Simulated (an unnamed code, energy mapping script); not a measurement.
# VO in the zinc-blende structure: exchange couplings from total energies

Wanted: the magnetic order of VO in the zinc-blende structure, its couplings and an estimate of its ordering temperature, by LDA+U (2.11 eV).

Main program and level: unnamed code; LDA with U = 2.11 eV on V d, ortho-atomic projectors; plane waves, U on orthogonalised atomic orbitals unless named otherwise, collinear spin, no spin–orbit coupling.

**1. Starting point**

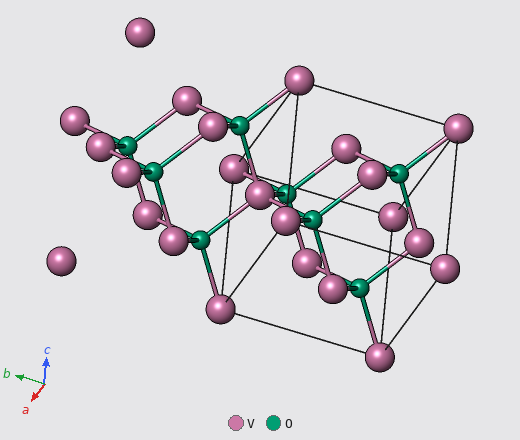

The starting structure, seen from a free direction (vanadium pink, oxygen teal). 1×2×1 cells are drawn. This picture shows the conventional cell, with its axes. Bonds to atoms that aren't drawn are left out. Some periodic images of atoms are drawn too.

This cell was built for the study (zincblende prototype, lattice guessed from radii), not taken from an experiment; the compound need not form in this structure.

The cell was relaxed beforehand in the unnamed code under PBEsol with U = 3.2 eV on V d, ortho-atomic projectors, from parallel moments.

The U corrects the self-interaction that lets semilocal functionals spread d and f electrons too far. Its value here is typed, not computed.

**2. One set of occupation matrices for all orders**

A corrected shell can settle in several orbital fillings. One parallel run, with an occupation width a fifth wider than the orders use, therefore is to supply the occupation matrices. All orders start from them.

input.yaml reads:

```yaml
crystal:
  lattice:
    - [0.0, 2.321279894, 2.321279894]
    - [2.321279894, 0.0, 2.321279894]
    - [2.321279894, 2.321279894, 0.0]
  atoms:
    - { symbol: V, position: [0.0, 0.0, 0.0], spin: 2.0 }
    - { symbol: O, position: [0.25, 0.25, 0.25] }
magnetization:
  spin_polarized: true
kpoints:
  mp_grid: { grid: [14, 14, 14] }
hamiltonian:
  xc: lda
  hubbard:
    sites: [{ species: V, l: d, u_eff: 2.11 }]
    projectors: ortho-atomic
scf:
  occupations: { method: fermi_dirac, width: 0.06 }
output:
  eigenvalues: true
```

Launch:

```
dft run input.yaml --threads 4 --pin off --max-ram 8192MiB --backend cpu --events-out ev --progress --plain --runs-dir out
```

Numbers of over 12 decimals in the logs are rounded to 6 here.

Output:

```text
Engine: dft, aarch64-unknown-linux-gnu
Pseudopotentials: kind: paw
Pseudopotential: V, paw, valence charge 13, recommended cutoff 420 eV (normal), V.paw
Pseudopotential: O, paw, valence charge 6, recommended cutoff 420 eV (normal), O.paw
Functional definition: SPW92
  exchange = slater_x
  correlation = pw_c
Crystal: 2 atoms, lattice volume = 25.016 Å³
Basis set: ecut = 420 eV, 531 PW (Γ)
Bands: 15, of which v1, the nominal top of the filled ones, is band 10 counted from 1 (9 counted from 0)
Symmetry: 24 space group operations
Space group: F-43m (ITA 216), of the structure as read, at distance tolerance 2.9e-5 Å
Magnetic group: BNS 216.74 (UNI 1576), of the structure as read, at distance tolerance 2.9e-5 Å
k-points: 104 of 2744 (time reversal used)
Non-local potential: V, projectors of the file, l = 0: 3, l = 1: 2, l = 2: 3, l = 3: 1
Non-local potential: O, projectors of the file, l = 0: 2, l = 1: 2, l = 2: 1
PAW form: soft (Blöchl's): semilocal exchange-correlation on the pseudo side does not see the compensation charge
PAW frozen core: V, regenerated for the run's functional, and the local potential with it (the file was generated under x = pbe(κ = 0.804, μ = 0.219515), c = pbe(β = 0.066725))
PAW frozen core: O, regenerated for the run's functional, and the local potential with it (the file was generated under x = pbe(κ = 0.804, μ = 0.219515), c = pbe(β = 0.066725))
PAW one-centre angular grid: V, 590 points (default); XC on 64 Gauss nodes
PAW one-centre angular grid: O, 110 points (default); XC on 64 Gauss nodes
Initial density: superposition of atomic densities (chi_scale 0.1, normalization cell, long waves kept (reshape's long-wave potential 0.00 eV rms))
Starting moments: Σ|m| = 2 μB on 1 of 2 sites
Initial wavefunctions: pseudopotential atomic-orbital guess
Functional: x = slater, c = lda
SCF iter   1: F=—  HF=-3414.955124 eV  |F-HF|=—  |Δ(HF+E_count)|=         —  Δρ=1.06e-1 (↑1.06e-1 ↓4.81e-2)  dr2=5.13e0  dr2_m=3.56e-1  M=2.598 μB ∫|m|=2.757 μB  β_m=1.00  ethr=3.10e-3  ⟨swp⟩=3.7  Hψ=13547  notcnv=0
preconditioner: auto → none  [metal: Δε(μ)=0.001 eV  Ē_g=10.419 eV  σ=0.060 eV  W_gap=0.01  n_scr=8 (ndim 8)  ℏωp=24.6 eV  f_vac=0.000  D(μ)=1.55/eV (n_scr^D=14)  sad-step TF]
SCF iter   2: F=—  HF=-3414.375445 eV  |F-HF|=—  |Δ(HF+E_count)|=   5.80e-1  Δρ=2.66e-2 (↑2.66e-2 ↓2.30e-2)  dr2=5.61e-1  dr2_m=1.67e-2  M=2.639 μB ∫|m|=2.759 μB  β_m=1.00  ethr=3.10e-3  ⟨swp⟩=2.8  Hψ=7589  notcnv=0  defer=51
SCF iter   3: F=—  HF=-3414.453480 eV  |F-HF|=—  |Δ(HF+E_count)|=   7.80e-2  Δρ=1.58e-2 (↑1.58e-2 ↓1.14e-2)  dr2=9.04e-2  dr2_m=7.77e-3  M=2.640 μB ∫|m|=2.732 μB  β_m=0.30  ethr=2.95e-3  ⟨swp⟩=2.0  Hψ=4785  notcnv=0  defer=61
[...]
SCF iter  12: F=—  HF=-3414.649121 eV  |F-HF|=—  |Δ(HF+E_count)|=   6.20e-4  Δρ=4.83e-4 (↑4.39e-4 ↓4.83e-4)  dr2=6.87e-6  dr2_m=4.50e-5  M=2.598 μB ∫|m|=2.638 μB  β_m=0.74  ethr=8.09e-8  ⟨swp⟩=2.9  Hψ=6059  notcnv=0  defer=63
SCF iter  13: F=—  HF=-3414.649206 eV  |F-HF|=—  |Δ(HF+E_count)|=   8.53e-5  Δρ=1.58e-4 (↑1.58e-4 ↓1.43e-4)  dr2=1.53e-7  dr2_m=5.16e-6  M=2.592 μB ∫|m|=2.631 μB  β_m=0.87  ethr=3.62e-8  ⟨swp⟩=2.5  Hψ=4900  notcnv=0  defer=63
SCF iter  14: F=—  HF=-3414.649216 eV  |F-HF|=—  |Δ(HF+E_count)|=   9.12e-6  Δρ=2.74e-5 (↑1.95e-5 ↓2.74e-5)  dr2=2.01e-7  dr2_m=7.71e-8  M=2.590 μB ∫|m|=2.627 μB  β_m=0.93  ethr=5.26e-10  ⟨swp⟩=5.1  Hψ=11502  notcnv=0
SCF iter  15: F=—  HF=-3414.649216 eV  |F-HF|=—  |Δ(HF+E_count)|=   2.69e-7  Δρ=1.83e-5 (↑1.83e-5 ↓1.10e-5)  dr2=1.18e-7  dr2_m=1.60e-8  M=2.589 μB ∫|m|=2.627 μB  β_m=0.71  ethr=8.04e-10  ⟨swp⟩=2.0  Hψ=5069  notcnv=0
SCF iter  16: F=-3414.649216 eV  HF=-3414.649216 eV  |F-HF|=1.44e-9  |Δ(HF+E_count)|=   2.90e-8  Δρ=2.96e-6 (↑2.96e-6 ↓2.51e-6)  dr2=6.55e-10  dr2_m=1.55e-9  M=2.589 μB ∫|m|=2.627 μB  ethr=5.26e-10  ⟨swp⟩=3.0  Hψ=9593  notcnv=0
SCF 1 converged in 16 iterations: F = -3414.649216 eV  dr2 = 6.55e-10
[...]
SCF converged after 16 iterations
Magnetization: 2.5894 μB (10.7947 up, 8.2053 down)
Absolute magnetization: 2.6269 μB (∫|ρ↑−ρ↓|, with the PAW one-centre terms)
Spin contamination: 0.0161 ħ² per cell (⟨S²⟩ above its minimum at these occupations)
Per-site moments (μB) at R_I (Å): [(1.798715, 0.829244), (0.00446539, 0.829244)]
Free energy (F): -3414.649216 eV
Harris-Foulkes:  -3414.649216 eV  (|F-HF|=1.44e-9)
Internal energy: -3414.638431 eV  (E = F + TS)
E sigma→0 (E₀):  -3414.643823 eV
Entropy (-TS):   -0.010785 eV (-5.392 meV/atom)
Fermi energy:    11.919134 eV
--- Per-component energies (eV) ---
  E_band       = -213.582658
  E_kinetic    = 507.742705
  E_local      = -1510.123545  (includes V_loc(G=0)·N_el)
  E_nonlocal   = 12.812007
  E_hartree    = 635.221901
  E_xc         = -199.587583
  E_vxc        = -255.231852  (∫ρ·V_xc dr)
  E_hubbard    = 1.379919  (on-site DFT+U / exact-exchange correction)
  E_vhub       = -1.108594  (the Hubbard potential's part of the band-sum identity)
  E_paw        = -1210.897312  (= ΣΔE_a)
  E_vpaw       = -238.119004  (= ΣTr[D̂ρ^β])
  E_aug_tail   = 0.002796  (compensation charges beyond the density's cutoff)
  E_ewald      = -1651.632390
  E_core_change = 0.443071  (= ΣΔE_core)
  E_smearing   = -0.010785  (= −TS)
  E_closure    = -0.000000  (closes the sum)
  Σ components = -3414.649216   (vs F -3414.649216, Δ=0.00e0)
--- Band table (eV; the first three rows and the last of 208) ---
  k-point 0 ↑: bands = [... 6 lower, 5.1991, 5.1991, 10.1054, 10.1054, 10.5522, 14.2764, 14.2764, 14.2764, ... 1 higher]
  k-point 1 ↑: bands = [... 6 lower, 5.2172, 5.2172, 10.0933, 10.0933, 10.7861, 14.1820, 14.2588, 14.2588, ... 1 higher]
  k-point 2 ↑: bands = [... 6 lower, 5.2647, 5.2647, 10.0732, 10.0732, 11.3835, 13.9446, 14.1957, 14.1957, ... 1 higher]
  k-point 103 ↓: bands = [... 6 lower, 5.7608, 6.2871, 11.6506, 13.3707, 14.8123, 14.8750, 15.6695, 19.9399, ... 1 higher]
Occupation matrices written to <dir>
```

The job ended after 3.8 s (4 threads of Arm Neoverse V1, shared host; peak memory 0.38 GiB; 14 s of CPU time).

This step gave:

```
final state                       : ferromagnetic
electrons in the corrected shells : 3.667 e
largest moment                    : 1.799 μB
```

**3. Parallel start in cell A (4 atoms)**

The parallel order is the zero of energy for this cell and mesh.

input.yaml reads:

```yaml
crystal:
  lattice:
    - [0.0, -2.321279894, -2.321279894]
    - [0.0, 2.321279894, -2.321279894]
    - [4.642559788, 0.0, 0.0]
  atoms:
    - { symbol: V, position: [0.5, 0.5, 0.5], spin: 2.0 }
    - { symbol: V, position: [0.0, 0.0, 0.0], spin: 2.0 }
    - { symbol: O, position: [0.0, 0.5, 0.75] }
    - { symbol: O, position: [0.5, 0.0, 0.25] }
magnetization:
  spin_polarized: true
kpoints:
  mp_grid: { grid: [12, 12, 9] }
hamiltonian:
  xc: lda
  hubbard:
    sites:
      - { species: V, l: d, u_eff: 2.11 }
      - { site: 0, l: d, u_eff: 2.11, starting_ns: [{ spin: up, occupation_matrix: v1_major }, { spin: down, occupation_matrix: v1_minor }] }
      - { site: 1, l: d, u_eff: 2.11, starting_ns: [{ spin: up, occupation_matrix: v1_major }, { spin: down, occupation_matrix: v1_minor }] }
    projectors: ortho-atomic
    occupation_matrices:
      v1_major:
        matrix:
          - [0.952, 0.0, 0.0, 0.0, 0.0]
          - [0.0, 0.394, 0.0, 0.0, 0.0]
          - [0.0, 0.0, 0.394, 0.0, 0.0]
          - [0.0, 0.0, 0.0, 0.952, 0.0]
          - [0.0, 0.0, 0.0, 0.0, 0.394]
      v1_minor:
        matrix:
          - [0.052, 0.0, 0.0, 0.0, 0.0]
          - [0.0, 0.159, 0.0, 0.0, 0.0]
          - [0.0, 0.0, 0.159, 0.0, 0.0]
          - [0.0, 0.0, 0.0, 0.052, 0.0]
          - [0.0, 0.0, 0.0, 0.0, 0.159]
scf:
  occupations: { method: fermi_dirac, width: 0.05 }
output:
  eigenvalues: true
```

Output:

```text
[...]
Crystal: 4 atoms, lattice volume = 50.031 Å³
Basis set: ecut = 420 eV, 999 PW (Γ)
Bands: 26, of which v1, the nominal top of the filled ones, is band 19 counted from 1 (18 counted from 0)
Symmetry: 16 space group operations
[...]
k-points: 140 of 1296 (time reversal used)
[...]
Starting moments: Σ|m| = 4 μB on 2 of 4 sites
[...]
SCF iter   1: F=—  HF=-6830.611051 eV  |F-HF|=—  |Δ(HF+E_count)|=         —  Δρ=9.87e-2 (↑9.87e-2 ↓5.13e-2)  dr2=9.44e0  dr2_m=5.84e-1  M=4.933 μB ∫|m|=5.163 μB  β_m=1.00  ethr=3.10e-3  ⟨swp⟩=4.2  Hψ=55113  notcnv=0  defer=15
automatic band count: the SCF goes on with 31 bands, as 26 were too few: the levels above may hold too much charge
[...]
spin=Collinear: Kerker preconditioning applied to the charge; magnetization (m = ρ↑ − ρ↓) channel mixes plain (no charge-response kernel on spin).
SCF iter   2: F=—  HF=-6829.302926 eV  |F-HF|=—  |Δ(HF+E_count)|=    1.31e0  Δρ=2.87e-2 (↑2.87e-2 ↓2.18e-2)  dr2=1.12e0  dr2_m=2.72e-2  M=5.098 μB ∫|m|=5.242 μB  β_m=1.00  ethr=3.10e-3  ⟨swp⟩=2.6  Hψ=18138  notcnv=0  defer=840
[...]
SCF iter  14: F=-6829.294572 eV  HF=-6829.294572 eV  |F-HF|=6.64e-11  |Δ(HF+E_count)|=   1.91e-8  Δρ=1.46e-6 (↑1.46e-6 ↓1.16e-6)  dr2=1.51e-9  dr2_m=4.65e-10  M=5.132 μB ∫|m|=5.212 μB  ethr=2.63e-10  ⟨swp⟩=2.5  Hψ=18068  notcnv=0
SCF 1 converged in 14 iterations: F = -6829.294572 eV  dr2 = 1.51e-9
[...]
SCF converged after 14 iterations
Magnetization: 5.1324 μB (21.5662 up, 16.4338 down)
Absolute magnetization: 5.2118 μB (∫|ρ↑−ρ↓|, with the PAW one-centre terms)
[...]
Per-site moments (μB) at R_I (Å): [(1.789668, 0.829244), (1.789668, 0.829244), (0.00294096, 0.829244), (0.00294096, 0.829244)]
Free energy (F): -6829.294572 eV
[...]
Internal energy: -6829.279010 eV  (E = F + TS)
E sigma→0 (E₀):  -6829.286791 eV
Entropy (-TS):   -0.015562 eV (-3.891 meV/atom)
Fermi energy:    11.921582 eV
[...]
--- Specified on-site occupations, and those of the state reported ---
  electrons in the specified blocks: 7.3340 specified, 7.3384 found
  site 0 (l=d) ↓: largest change of an orbital's occupation 0.0029; electrons 0.5810 specified, 0.5901 found; spectral distance 0.0048
[...]
site 0 (l=d) ↑: largest change of an orbital's occupation 0.0023; electrons 3.0860 specified, 3.0791 found; spectral distance 0.0038
[...]
--- Band table (eV; the first three rows and the last of 280) ---
  k-point 0 ↑: bands = [... 15 lower, 6.0451, 9.8998, 10.1091, 10.1096, 10.5604, 10.7475, 10.8337, 12.7099, ... 8 higher]
  k-point 1 ↑: bands = [... 15 lower, 6.0114, 9.7534, 10.0697, 10.1274, 10.7271, 10.7520, 11.1023, 12.7739, ... 8 higher]
  k-point 2 ↑: bands = [... 15 lower, 5.9179, 9.5575, 9.9574, 10.1802, 10.6689, 11.2802, 11.6453, 12.9521, ... 8 higher]
  k-point 139 ↓: bands = [... 15 lower, 6.2786, 11.6337, 11.6337, 13.3522, 13.3522, 14.7992, 14.7992, 14.8704, ... 8 higher]
Occupation matrices written to <dir>
```

The job ended after 19 s (4 threads; peak memory 0.74 GiB; 71 s of CPU time).

Spin moment in the sphere by atom:

```csv
atom,spin moment in the sphere (μB)
V1,1.79
V2,1.79
O3,0.00
O4,0.00
```

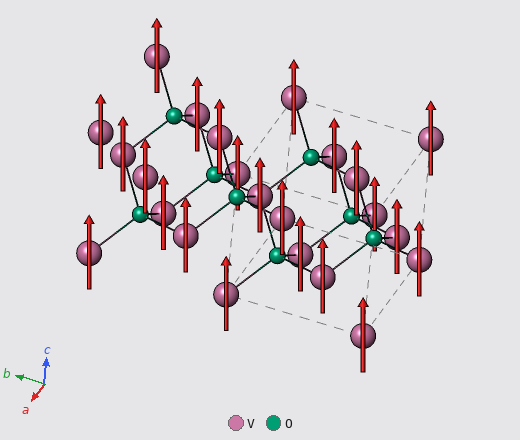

Spin moment in the sphere as arrows, the longest 1.79 μB. Up and down stand for the sign. Arrows give size and sign along the axis of quantisation, drawn up and down the page. Bonds to atoms that aren't drawn are left out. 1×2×1 conventional cells are drawn. Some periodic images of atoms are drawn too.

The run ends ferromagnetic.

**4. Run 2 (compensated +−; cell A, 4 atoms)**

This order reverses 8 of the 12 neighbours at 3.28 Å, 0 of the 6 neighbours at 4.64 Å and 16 of the 24 neighbours at 5.69 Å, counted for an average magnetic atom.

input.yaml: that of step 3 with these lines changed.

```diff
@@ -7,3 +7,3 @@
     - { symbol: V, position: [0.5, 0.5, 0.5], spin: 2.0 }
-    - { symbol: V, position: [0.0, 0.0, 0.0], spin: 2.0 }
+    - { symbol: V, position: [0.0, 0.0, 0.0], spin: -2.0 }
     - { symbol: O, position: [0.0, 0.5, 0.75] }
@@ -20,3 +20,3 @@
       - { site: 0, l: d, u_eff: 2.11, starting_ns: [{ spin: up, occupation_matrix: v1_major }, { spin: down, occupation_matrix: v1_minor }] }
-      - { site: 1, l: d, u_eff: 2.11, starting_ns: [{ spin: up, occupation_matrix: v1_major }, { spin: down, occupation_matrix: v1_minor }] }
+      - { site: 1, l: d, u_eff: 2.11, starting_ns: [{ spin: up, occupation_matrix: v1_minor }, { spin: down, occupation_matrix: v1_major }] }
     projectors: ortho-atomic
```

Output:

```text
[...]
Crystal: 4 atoms, lattice volume = 50.031 Å³
Basis set: ecut = 420 eV, 999 PW (Γ)
Bands: 26, of which v1, the nominal top of the filled ones, is band 19 counted from 1 (18 counted from 0)
Symmetry: 8 space group operations
[...]
k-points: 140 of 1296 (time reversal used)
[...]
Starting moments: Σ|m| = 4 μB on 2 of 4 sites
Starting magnetic order: antiferromagnet; a translation exchanges its spin sublattices: spin-degenerate at every k-point
[...]
SCF iter   1: F=—  HF=-6830.470044 eV  |F-HF|=—  |Δ(HF+E_count)|=         —  Δρ=7.79e-2 (↑7.79e-2 ↓7.79e-2)  dr2=9.25e0  dr2_m=5.51e-1  M=0.000 μB ∫|m|=4.914 μB  β_m=1.00  ethr=3.10e-3  ⟨swp⟩=3.6  Hψ=12790  notcnv=0
[...]
SCF iter  15: F=-6829.171341 eV  HF=-6829.171341 eV  |F-HF|=1.72e-9  |Δ(HF+E_count)|=   1.34e-8  Δρ=1.95e-6 (↑1.95e-6 ↓1.95e-6)  dr2=5.88e-9  dr2_m=2.14e-10  M=0.000 μB ∫|m|=4.611 μB  ethr=2.63e-10  ⟨swp⟩=6.1  Hψ=9972  notcnv=0
SCF 1 converged in 15 iterations: F = -6829.171341 eV  dr2 = 5.88e-9
[...]
SCF converged after 15 iterations
Magnetization: 0.0000 μB (19.0000 up, 19.0000 down)
Absolute magnetization: 4.6167 μB (∫|ρ↑−ρ↓|, with the PAW one-centre terms)
[...]
Per-site moments (μB) at R_I (Å): [(1.672379, 0.829244), (-1.672379, 0.829244), (-3.174586842080512e-17, 0.829244), (7.229203858666799e-17, 0.829244)]
Free energy (F): -6829.171341 eV
[...]
Internal energy: -6829.152440 eV  (E = F + TS)
E sigma→0 (E₀):  -6829.161891 eV
Entropy (-TS):   -0.018901 eV (-4.725 meV/atom)
Fermi energy:    11.663572 eV
[...]
--- Specified on-site occupations, and those of the state reported ---
  electrons in the specified blocks: 7.3340 specified, 7.3821 found
[...]
--- Band table (eV; the first three rows and the last of 280) ---
  k-point 0 ↑: bands = [... 15 lower, 6.1735, 10.4174, 10.5547, 10.6818, 10.9659, 13.3519, 13.3519, 14.0542, ... 3 higher]
  k-point 1 ↑: bands = [... 15 lower, 6.1476, 10.2939, 10.4197, 11.0051, 11.1518, 13.3928, 13.3928, 14.0346, ... 3 higher]
  k-point 2 ↑: bands = [... 15 lower, 6.0761, 10.0738, 10.4255, 11.3797, 11.6658, 13.4999, 13.4999, 13.9957, ... 3 higher]
  k-point 139 ↓: bands = [... 15 lower, 6.1253, 10.5322, 10.5322, 10.7140, 10.8541, 12.1418, 13.8850, 13.8850, ... 3 higher]
Occupation matrices written to <dir>
```

The job ended after 7.8 s (4 threads; peak memory 0.61 GiB; 30 s of CPU time).

Spin moment in the sphere by atom:

```csv
atom,spin moment in the sphere (μB)
V1,1.67
V2,-1.67
O3,0.00
O4,0.00
```

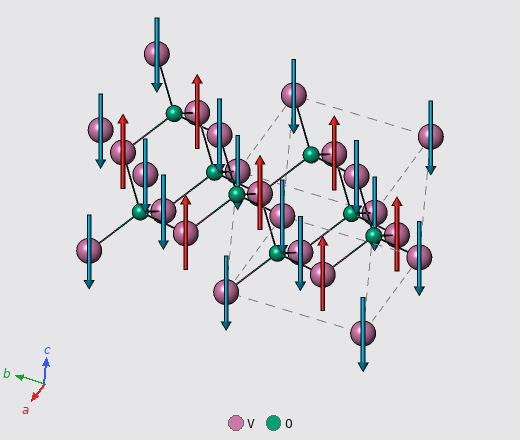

Spin moment in the sphere as arrows, the longest 1.67 μB. Up and down stand for the sign. Arrows give size and sign along the axis of quantisation, drawn up and down the page. The two directions have two colours. Bonds to atoms that aren't drawn are left out. 1×2×1 conventional cells are drawn. Some periodic images of atoms are drawn too.

The run ends antiferromagnetic, 62.45 meV a magnetic atom above the parallel order of its cell (energies taken at zero occupation width, not the printed F).

**5. Run 3 (parallel; cell B, 4 atoms)**

A new cell needs its own zero of energy.

This run holds the same structure in another cell (c 4.643 → 5.686 Å, α 90.0 → 73.2°, β 90.0 → 73.2°, γ 90.0 → 60.0°).

input.yaml reads:

```yaml
crystal:
  lattice:
    - [0.0, -2.321279894, -2.321279894]
    - [-2.321279894, 0.0, -2.321279894]
    - [2.321279894, 2.321279894, -4.642559788]
  atoms:
    - { symbol: V, position: [0.5, 0.5, 0.5], spin: 2.0 }
    - { symbol: V, position: [0.0, 0.0, 0.0], spin: 2.0 }
    - { symbol: O, position: [0.125, 0.125, 0.625] }
    - { symbol: O, position: [0.625, 0.625, 0.125] }
magnetization:
  spin_polarized: true
kpoints:
  mp_grid: { grid: [14, 14, 14] }
hamiltonian:
  xc: lda
  hubbard:
    sites:
      - { species: V, l: d, u_eff: 2.11 }
      - { site: 0, l: d, u_eff: 2.11, starting_ns: [{ spin: up, occupation_matrix: v1_major }, { spin: down, occupation_matrix: v1_minor }] }
      - { site: 1, l: d, u_eff: 2.11, starting_ns: [{ spin: up, occupation_matrix: v1_major }, { spin: down, occupation_matrix: v1_minor }] }
    projectors: ortho-atomic
    occupation_matrices:
      v1_major:
        matrix:
          - [0.952, 0.0, 0.0, 0.0, 0.0]
          - [0.0, 0.394, 0.0, 0.0, 0.0]
          - [0.0, 0.0, 0.394, 0.0, 0.0]
          - [0.0, 0.0, 0.0, 0.952, 0.0]
          - [0.0, 0.0, 0.0, 0.0, 0.394]
      v1_minor:
        matrix:
          - [0.052, 0.0, 0.0, 0.0, 0.0]
          - [0.0, 0.159, 0.0, 0.0, 0.0]
          - [0.0, 0.0, 0.159, 0.0, 0.0]
          - [0.0, 0.0, 0.0, 0.052, 0.0]
          - [0.0, 0.0, 0.0, 0.0, 0.159]
scf:
  occupations: { method: fermi_dirac, width: 0.05 }
output:
  eigenvalues: true
```

Output:

```text
[...]
Crystal: 4 atoms, lattice volume = 50.031 Å³
Basis set: ecut = 420 eV, 1007 PW (Γ)
Bands: 26, of which v1, the nominal top of the filled ones, is band 19 counted from 1 (18 counted from 0)
Symmetry: 12 space group operations
[...]
k-points: 288 of 2744 (time reversal used)
[...]
Starting moments: Σ|m| = 4 μB on 2 of 4 sites
[...]
k-point 1 ↑: bands = [... 15 lower, 5.4383, 10.1036, 10.1036, 10.4689, 10.4689, 10.6158, 11.4467, 13.3588, ... 3 higher]
  k-point 2 ↑: bands = [... 15 lower, 5.4341, 10.0948, 10.0948, 10.4234, 10.4234, 10.7894, 11.5367, 13.4229, ... 3 higher]
  k-point 287 ↓: bands = [... 15 lower, 6.2374, 11.8039, 12.1936, 13.6727, 13.9375, 14.1486, 14.4397, 15.1907, ... 3 higher]
Occupation matrices written to <dir>
[key lines of the parts left out:]
SCF converged after 14 iterations
Magnetization: 5.1584 μB (21.5792 up, 16.4208 down)
Free energy (F): -6829.295061 eV
Fermi energy:    11.918756 eV
```

It took 30 s on 4 threads; peak memory 0.99 GiB; 1.8 min of CPU time.

The run ends ferromagnetic. For each magnetic atom its energy differs from the parallel run of the first cell by -0.41 meV, an error that one common reference would have brought in.

[end of part 1 of 2]

[Logs and program files are shortened in this print: banners, set-up blocks, solver, clock and traceback lines can be left out without a mark of their own.]

[Logs are printed without paths, hosts, clocks, repeated set-up lines and the standing remarks that a program may print on its own settings, such as how far it seeks lower states.]

[Hosts, paths, dates, database ids (printed as entryN), source tags and the programs' standing remarks are cut or masked in the printed files.]

[Where a cell is said to come from a database of computed structures, the database is the Materials Project.]
